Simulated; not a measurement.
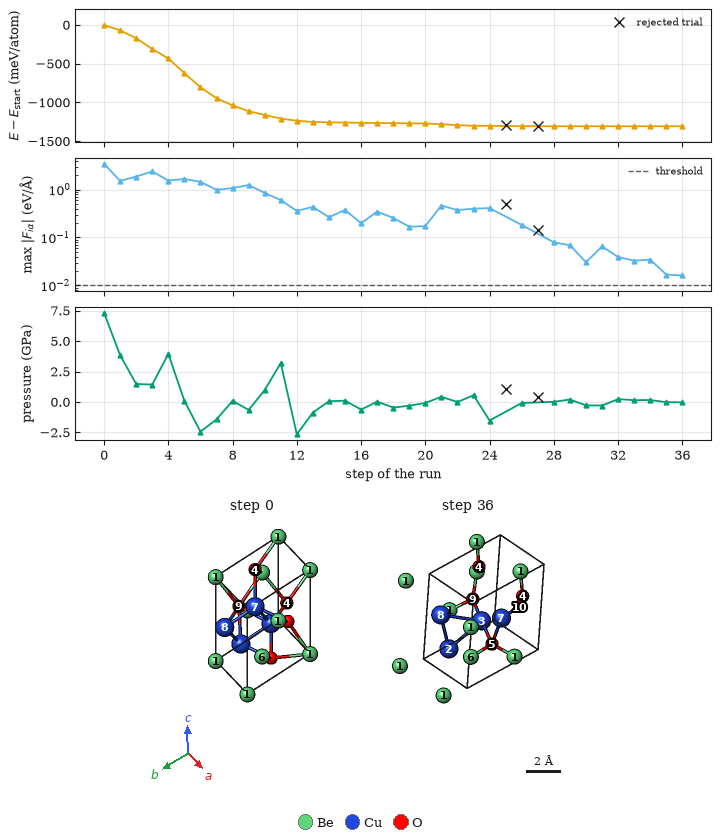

First and last geometry of a relaxation of a crystal of BeCu$_{2}$O$_{2}$ (built on the BaCu2S2-139 type type), with the history of the run. Style: ball-and-stick. Shown: the cell of the calculation, reduced to other axes, from a free direction. Lengths and directions refer to the drawn axes.

Case: shaken.

Level of theory: DFT, PBEsol, plane waves, PAW. (plane-wave cutoff 420 eV; k-point mesh 6 × 6 × 6; occupations fermi dirac; smearing width 0.05 eV; no spin polarisation; cell and atoms relaxed; force threshold 0.01 eV/Å; at most 120 steps)

Q: Read the history and describe the run.

A: The run was cut off at its time limit before the relaxation converged, so the last structure is only a point on the way. After 34 accepted moves (36 points after the start) the energy has fallen by 1306 meV per atom. Largest force component: 3.4 eV/Å at the start, 0.016 eV/Å at the end. The pressure goes from 7.32 to −0.03 GPa. The line search rejected the trial steps at points 25, 27 of the run, counted from 0. Cu7 moves most relative to the cell: 2.25 Å roughly along [0 −1 −1]. Largest moves by element: Cu 2.25 Å, Be 1.53 Å, O 1.35 Å. The volume changes by −3.6 %, with a 4.280 → 4.305 Å (+0.6 %), b 4.440 → 4.761 Å (+7.2 %), c 5.748 → 5.778 Å (+0.5 %), α 112.6° → 118.2°, β 90.0° → 88.5°, γ 90.1° → 109.5°. Among the contacts that change: Cu7–O9 5.003 → 1.931 Å, Be1–O9 2.428 → 4.798 Å, Cu7–O9 (another image) 2.225 → 4.417 Å, Cu3–Cu7 2.089 → 4.073 Å. New near contacts form, among them: Cu7–O9 (another periodic image) (5.00 → 1.93 Å), O5–Cu7 (another periodic image) (3.61 → 2.18 Å). Near contacts open, among them: Cu2–O5 (2.00 → 3.15 Å), Cu7–O9 (2.23 → 4.42 Å), O5–Cu7 (2.12 → 3.48 Å), O5–Cu8 (2.01 → 3.24 Å). Bond angles that change, for instance: Cu3–Cu2–Cu8 92.2° → 162.1°, Cu8–Cu2–Cu8 173.2° → 114.0°, Cu3–Cu2–O4 59.4° → 116.9°. The space group stays P1 (No. 1).

Cost: the PBEsol relaxation behind this (10 atoms in its input) was stopped at its time limit after 25 min of wall time on 2 threads of Arm Neoverse V2, with a peak memory of 0.73 GiB. Command: `dft run input.yaml --threads 2 --pin off --max-ram 2211MiB --backend cpu --events-out ev --progress --plain --runs-dir out`. The host was shared, so the time is rough. The program was a development build.
